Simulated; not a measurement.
CH$_{7}$ClSi: several calculations on one system

### Relaxation

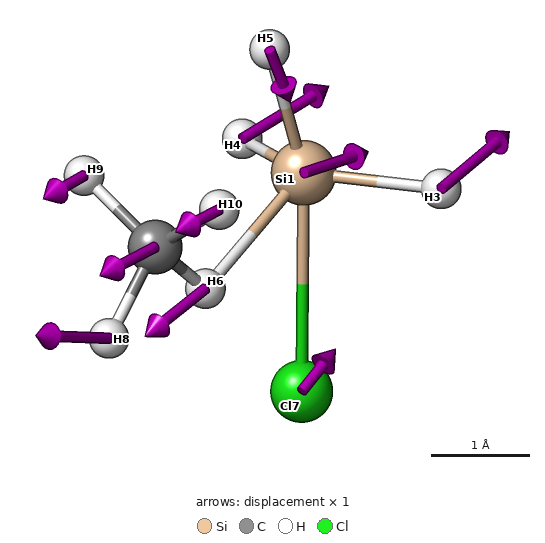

This is a relaxation of CH₇ClSi (started from a transition state, displaced along its imaginary mode). The starting structure is drawn; purple arrows show the displacements, at their true length. The two geometries are superimposed by the best rigid fit.

Style: ball-and-stick. Shown from a free direction.

Level of theory: RKS PBE0-D4/def2-TZVP. (force threshold 0.005 eV/Å; at most 200 steps)

Describe the change and its energy.

Answer. The energy falls by 242.9 kJ/mol in 16 accepted moves (17 points after the start). The largest force component goes from 3.7 to 0.00032 eV/Å. The line search rejected the trial step at point 16 of the run, counted from 0. The largest moves after the best rigid fit, 1.28 Å, are those of H atoms. Largest moves by element: H 1.28 Å, Si 1.03 Å, C 0.89 Å, Cl 0.64 Å. Near-neighbour distances that change, for instance: H–Si 1.783 → 3.734 Å, C–Si 2.359 → 4.277 Å, Cl–Si 2.337 → 2.055 Å, C–H 1.016 → 1.089 Å. Bonds break: H–Si (1.78 → 3.73 Å). Bond angles that change, for instance: H–Si–Cl 158.9° → 108.6°, H–Si–H 131.6° → 110.4°, H–Si–Cl 88.6° → 108.4°. The run took of the order of 110 core-seconds on a shared host.

### Relaxation

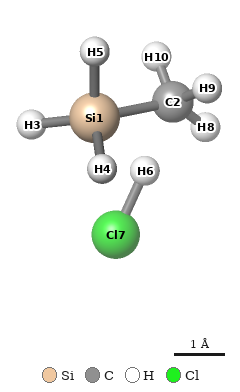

CH7ClSi (started from a transition state, displaced along its imaginary mode), before the relaxation. A ball-and-stick model, seen at a tilt.

Theory: RKS PBE0-D4/def2-TZVP.

The input:
```yaml
crystal:
  periodic: [false, false, false]
  atoms:
    - {symbol: Si, position_ang: [-0.294453, 0.505617, -0.816961]}
    - {symbol: C, position_ang: [0.366904, -0.882632, 0.319427]}
    - {symbol: H, position_ang: [-1.737486, 0.846057, -0.626034]}
    - {symbol: H, position_ang: [0.592372, 1.703157, -0.935741]}
    - {symbol: H, position_ang: [-0.170242, -0.278419, -2.052720]}
    - {symbol: H, position_ang: [0.012674, 0.361890, 1.096643]}
    - {symbol: Cl, position_ang: [-0.340278, 1.563661, 1.762795]}
    - {symbol: H, position_ang: [0.583136, -1.083460, 1.389145]}
    - {symbol: H, position_ang: [1.332326, -1.059733, -0.179877]}
    - {symbol: H, position_ang: [-0.344853, -1.676140, 0.043224]}
basis:
  gaussian: {orbitals: def2-TZVP}
hamiltonian: {xc: pbe0, dispersion: d4}
relax: {f_tol: 0.005, max_steps: 200}
```

Where does the relaxation end?

The largest move after the best rigid fit is that of Cl7, 1.56 Å. Largest moves by element: Cl 1.56 Å, H 1.50 Å, Si 0.43 Å, C 0.40 Å. Near-neighbour distances that change, for instance: C2–H6 1.509 → 3.148 Å, Si1–Cl7 2.789 → 4.119 Å, Si1–H6 1.943 → 2.964 Å, H6–Cl7 1.419 → 1.286 Å. Bond angles that change, for instance: Si1–C2–H8 140.5° → 111.0°, C2–Si1–H5 94.8° → 111.6°, Si1–C2–H9 98.7° → 111.0°. Over 61 accepted moves (66 points after the start) the energy falls by 27.4 kcal/mol. The largest force component goes from 1.5 to 0.0037 eV/Å. The line search rejected the trial steps at points 12, 21, 24, 49, 55 of the run, counted from 0. The run took about 7 core-minutes on a shared host.

Step by step:

```json
{"step": "0", "E − E(0), kcal/mol": "0.00", "largest force component, eV/Å": "1.4570", "note": ""}
{"step": "1", "E − E(0), kcal/mol": "-8.03", "largest force component, eV/Å": "1.5900", "note": ""}
{"step": "2", "E − E(0), kcal/mol": "-16.10", "largest force component, eV/Å": "1.6000", "note": ""}
{"step": "3", "E − E(0), kcal/mol": "-20.58", "largest force component, eV/Å": "1.3400", "note": ""}
{"step": "4", "E − E(0), kcal/mol": "-23.68", "largest force component, eV/Å": "0.3680", "note": ""}
{"step": "5", "E − E(0), kcal/mol": "-24.78", "largest force component, eV/Å": "0.2418", "note": ""}
{"step": "6", "E − E(0), kcal/mol": "-25.34", "largest force component, eV/Å": "0.1459", "note": ""}
{"step": "7", "E − E(0), kcal/mol": "-25.43", "largest force component, eV/Å": "0.1805", "note": ""}
{"step": "8", "E − E(0), kcal/mol": "-25.46", "largest force component, eV/Å": "0.0810", "note": ""}
{"step": "9", "E − E(0), kcal/mol": "-25.49", "largest force component, eV/Å": "0.0649", "note": ""}
{"step": "10", "E − E(0), kcal/mol": "-25.50", "largest force component, eV/Å": "0.0478", "note": ""}
{"step": "13", "E − E(0), kcal/mol": "-25.56", "largest force component, eV/Å": "0.0834", "note": ""}
{"step": "16", "E − E(0), kcal/mol": "-26.10", "largest force component, eV/Å": "0.1369", "note": ""}
{"step": "19", "E − E(0), kcal/mol": "-26.63", "largest force component, eV/Å": "0.6776", "note": ""}
{"step": "22", "E − E(0), kcal/mol": "-27.23", "largest force component, eV/Å": "0.0241", "note": ""}
{"step": "25", "E − E(0), kcal/mol": "-27.30", "largest force component, eV/Å": "0.0120", "note": ""}
{"step": "28", "E − E(0), kcal/mol": "-27.34", "largest force component, eV/Å": "0.1226", "note": ""}
{"step": "31", "E − E(0), kcal/mol": "-27.37", "largest force component, eV/Å": "0.0269", "note": ""}
{"step": "34", "E − E(0), kcal/mol": "-27.38", "largest force component, eV/Å": "0.0376", "note": ""}
{"step": "37", "E − E(0), kcal/mol": "-27.39", "largest force component, eV/Å": "0.0370", "note": ""}
{"step": "39", "E − E(0), kcal/mol": "-27.39", "largest force component, eV/Å": "0.0281", "note": ""}
{"step": "42", "E − E(0), kcal/mol": "-27.40", "largest force component, eV/Å": "0.0273", "note": ""}
{"step": "45", "E − E(0), kcal/mol": "-27.40", "largest force component, eV/Å": "0.0583", "note": ""}
{"step": "48", "E − E(0), kcal/mol": "-27.40", "largest force component, eV/Å": "0.0213", "note": ""}
{"step": "51", "E − E(0), kcal/mol": "-27.40", "largest force component, eV/Å": "0.0334", "note": ""}
{"step": "54", "E − E(0), kcal/mol": "-27.41", "largest force component, eV/Å": "0.0069", "note": ""}
{"step": "57", "E − E(0), kcal/mol": "-27.41", "largest force component, eV/Å": "0.0311", "note": ""}
{"step": "60", "E − E(0), kcal/mol": "-27.41", "largest force component, eV/Å": "0.0064", "note": ""}
{"step": "63", "E − E(0), kcal/mol": "-27.41", "largest force component, eV/Å": "0.0014", "note": ""}
{"step": "66", "E − E(0), kcal/mol": "-27.41", "largest force component, eV/Å": "0.0037", "note": ""}
```

Final geometry:

```xyz
10

Si   -0.4869    0.1709   -1.0167
C     0.1341   -1.1510    0.1456
H    -1.9462    0.0388   -1.2650
H    -0.2635    1.5292   -0.4301
H     0.2306    0.1358   -2.3177
H     0.5066    1.7626    1.2777
Cl    1.0374    1.7930    2.4485
H    -0.3857   -1.1036    1.1048
H     1.2030   -1.0332    0.3358
H    -0.0293   -2.1424   -0.2829
```

The end point in the same view:

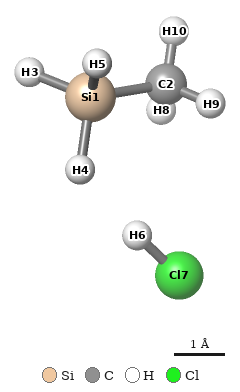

### Reaction

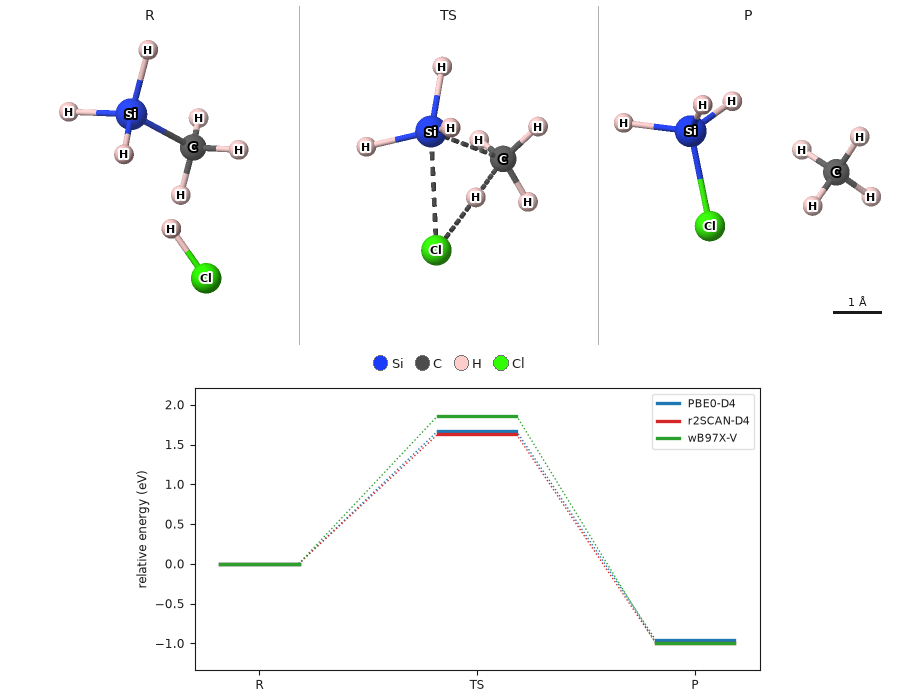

A reaction step of CH₇ClSi, with its energy diagram. Style: ball-and-stick. Shown from a free direction. Dashed sticks mark bonds that form or break.

Stationary points at PBE0-D4/def2-TZVP, single-point energies with PBE0-D4, r2SCAN-D4, wB97X-V (def2-TZVPP where no basis is named). The energies are electronic, without zero-point or thermal terms, and both ends are the relaxed geometries reached downhill from the saddle, with any fragments still in contact.

> Describe the step and its energetics.

Counted by bonded pieces, R holds CH₆Si + HCl and P holds CH₄ + SiH₃Cl. From R over the saddle to P, bonds form: Cl–Si (4.12 → 2.56 → 2.05 Å), C–H (3.15 → 1.25 → 1.09 Å). Bonds break: C–Si (1.87 → 2.13 → 4.28 Å), Cl–H (1.29 → 1.76 → 3.14 Å). The saddle has one imaginary mode, 580i cm⁻¹. The end P keeps a soft imaginary mode of 26i cm⁻¹, so it isn't quite a minimum. With PBE0-D4 the barrier is 1.67 eV from R and 2.63 eV from P, and P lies 0.95 eV below R.

| level | barrier from R (eV) | barrier from P (eV) | P less R (eV) |
| --- | --- | --- | --- |
| PBE0-D4 | 1.67 | 2.63 | −0.95 |
| r2SCAN-D4 | 1.63 | 2.62 | −0.99 |
| wB97X-V | 1.86 | 2.86 | −0.99 |
